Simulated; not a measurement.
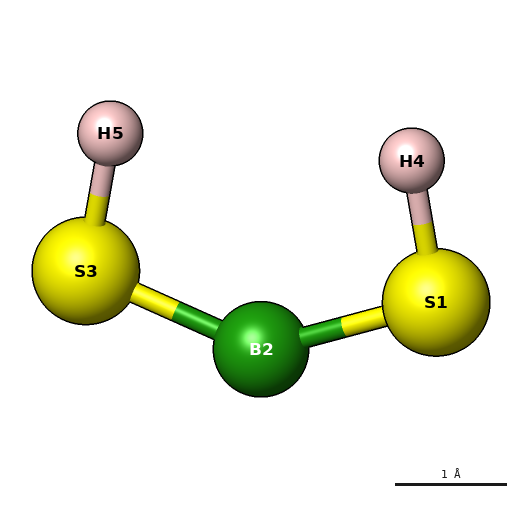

State: neutral, doublet. The geometry was computed by an optimisation with PBE0-D4/def2-TZVP.

List the bonds and their lengths.

```csv
bond,length (Å),order
S1–B2,1.749,single
S1–H4,1.356,single
B2–S3,1.749,single
S3–H5,1.356,single
```

Timing: the PBE0-D4/def2-TZVP relaxation behind this (5 atoms in its input) took 11 s of wall time on 2 threads of AMD EPYC 7R13. The host was shared with other jobs. The program was a development build.
